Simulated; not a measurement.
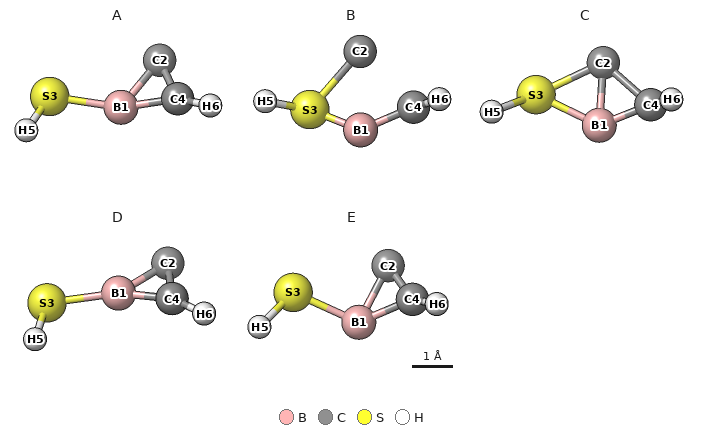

5 geometries from one relaxation of C$_{2}$H$_{2}$BS (charge −1), in shuffled order. Style: ball-and-stick. Shown face on.



Method: RKS PBE-D4/def2-SVPD. Settings: force threshold 0.03 eV/Å; at most 250 steps.

Order the frames from highest to lowest energy.

Answer. B, C, E, A, D. They are steps 0, 3, 6, 8, 15, at +854.4 kJ/mol, +377.1 kJ/mol, +148.3 kJ/mol, +41.2 kJ/mol relative to the last. The energy falls by 854.4 kJ/mol in 15 geometry steps. The largest force component goes from 16 to 0.0083 eV/Å. The largest move after the best rigid fit is that of C2, 1.21 Å. By element the largest moves are C 1.21 Å, B 1.02 Å, H 0.94 Å, S 0.75 Å. Among the contacts that change: C2–S3 1.938 → 3.198 Å, C2–C4 1.938 → 1.394 Å, B1–C2 1.973 → 1.538 Å, B1–S3 1.440 → 1.818 Å. New bonds form: B1–C2 (1.97 → 1.54 Å), C2–C4 (1.94 → 1.39 Å). Bonds break: C2–S3 (1.94 → 3.20 Å). Bond angles that change, for instance: B1–C4–H6 127.6° → 157.4°, S3–B1–C4 131.8° → 160.0°, B1–S3–H5 127.6° → 102.8°. Among other motions, torsion angles change about B1–S3 by about 120°.

Run time: the run behind this (6 atoms in its input) took 24 s of wall time on 2 threads of Intel Xeon Platinum 8559C. The command was `dft run in.yaml --threads 2 --pin off --events-out ev --progress --plain --max-ram 4352MiB`. The host was shared, and the program was a development build.
